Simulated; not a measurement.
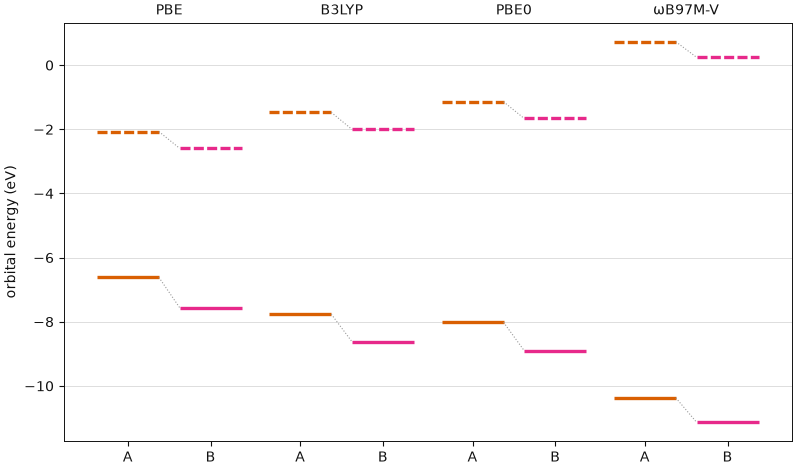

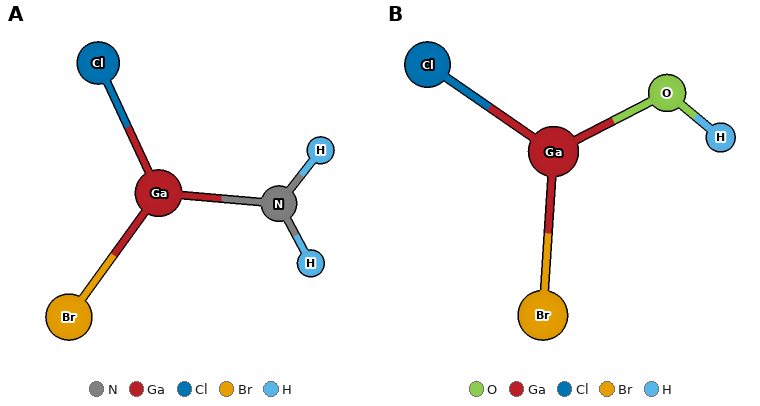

One change: A, GaNH₂BrCl (SMILES [NH2][Ga]([Cl])[Br]), becomes B, GaHOBrCl (SMILES [OH][Ga]([Cl])[Br]). NH₂ on Ga is replaced by OH. HOMO (solid) and LUMO (dashed) computed in def2-TZVPP at PBE0-D4/def2-TZVP geometries, both minima by their frequencies, gas phase. Empty levels above zero depend strongly on the basis.

What does the change do to HOMO and LUMO?

PBE: the HOMO falls by 0.94 eV, the LUMO falls by 0.52 eV, and the separation goes from 4.55 to 4.97 eV. B3LYP: the HOMO falls by 0.86 eV, the LUMO falls by 0.53 eV, and the separation goes from 6.29 to 6.62 eV. PBE0: the HOMO falls by 0.88 eV, the LUMO falls by 0.52 eV, and the separation goes from 6.88 to 7.24 eV. ωB97M-V: the HOMO falls by 0.76 eV, the LUMO falls by 0.48 eV, and the separation goes from 11.10 to 11.38 eV.

Do the functionals agree on the effect?

They agree on the direction for both levels; the HOMO shift lies between −0.94 and −0.76 eV and the LUMO shift between −0.53 and −0.48 eV, while the separations themselves differ by up to 6.6 eV between functionals.
